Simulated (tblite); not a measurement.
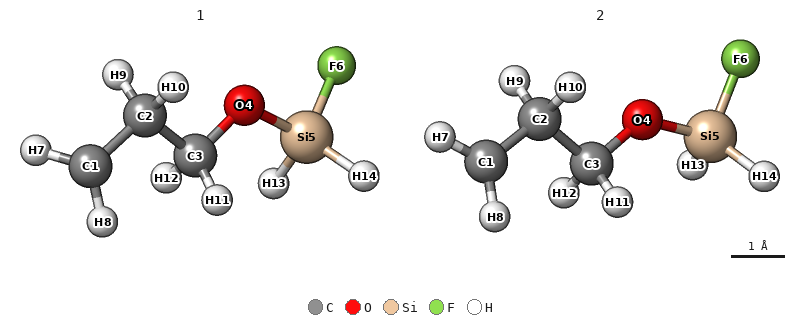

Two geometries of C₃H₈FOSi (multiplicity 2), drawn at one scale. One is the start of a relaxation, the other its converged end. The picture is a ball-and-stick view, seen at a tilt.

These are results of GFN2-xTB geometry optimisation, gas phase in tblite 0.8.0, not measurements. 

Question: Which geometry has the lower energy?

Answer: Structure 2 is the relaxed one. After 87 geometry steps the energy has fallen by 17.1 kcal/mol. H7 moves most after the best rigid fit: 0.77 Å. Largest moves by element: H 0.77 Å, F 0.56 Å, O 0.37 Å, C 0.25 Å, Si 0.12 Å. Near-neighbour distances that change, for instance: Si5–F6 1.708 → 1.597 Å, O4–Si5 1.696 → 1.607 Å, C1–H7 1.123 → 1.072 Å, Si5–H13 1.484 → 1.454 Å. Among the angles between lasting bonds that change: C3–O4–Si5 113.7° → 131.7°, C2–C1–H7 112.3° → 120.1°, H13–Si5–H14 107.5° → 114.2°. Groups turn about O4–Si5 by about 20°. The run took 0.35 s on 1 thread of Arm Neoverse V2 (shared host).
